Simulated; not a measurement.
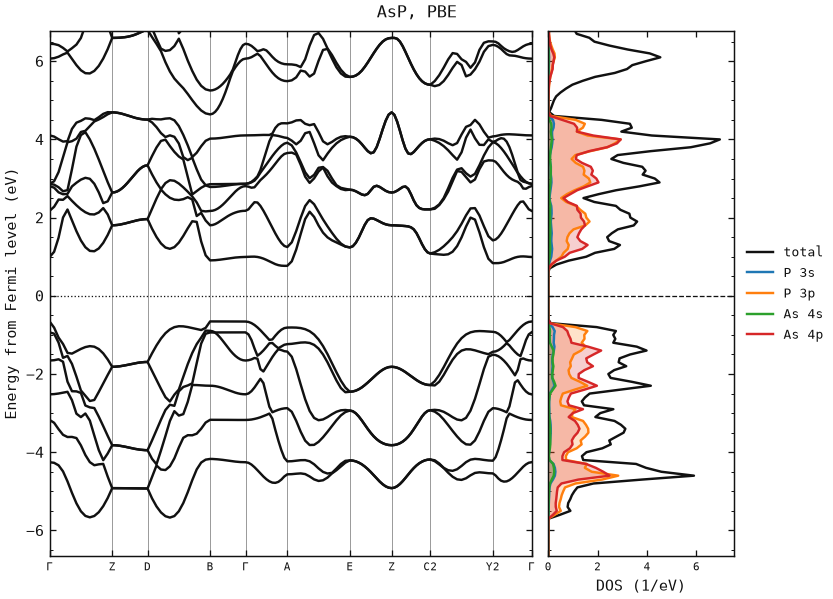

Band structure and density of states. Energies are counted from the Fermi level. The path runs straight from each named point to the next. The partial curves are projected on Löwdin-orthogonalised atomic shells; they sum to less than the total at higher energies, where shells without a projector contribute.

System: AsP, space group P2_1/m, 4 atoms in the cell.

Method: DFT PBE, scalar-relativistic, plane waves, PAW, no spin polarisation, 6×8×6 k mesh, 420 eV cutoff, Gaussian smearing of 0.02 eV.

> Is there a gap? Give its size, its kind and where the band edges lie.

A semiconductor. The gap along this path is 1.42 eV and indirect, from the valence-band top at B to the conduction-band bottom at A; the smallest direct gap is 1.56 eV, at B. Points of the k mesh off the path narrow it to 1.31 eV.

> How wide is the upper valence band?

The upper group of valence states starts about 4.9 eV under the valence-band top (which lies at −0.7 eV on this axis), with a gap beneath it; it holds about 12 electrons a cell.

> What is the character of the states on either side of the gap?

By projected weight, the top eV of the valence band is P 3p (45 %) and As 4p (45 %); the bottom eV of the conduction band is As 4p (55 %) and P 3p (35 %).

> How much do the top valence band and the lowest conduction band disperse along the path?

The top valence band spans 1.8 eV and the lowest conduction band 1.4 eV.

> What are the direct gaps at Y2, Γ and Z?

The direct gaps are 1.76 eV at Y2, 1.65 eV at Γ and 3.62 eV at Z.

The structure is an invented one, so it need not be a known or stable phase.

Timing: the PBE single point behind this (4 atoms in its input) took 1.9 min on one thread of Arm Neoverse V1, with a peak memory of 0.8 GiB. Launch command: `dft run input.yaml --threads 1 --pin off --max-ram 3072MiB --backend cpu --events-out ev --progress --plain --runs-dir out`. The host was shared with other jobs. The program was a development build.
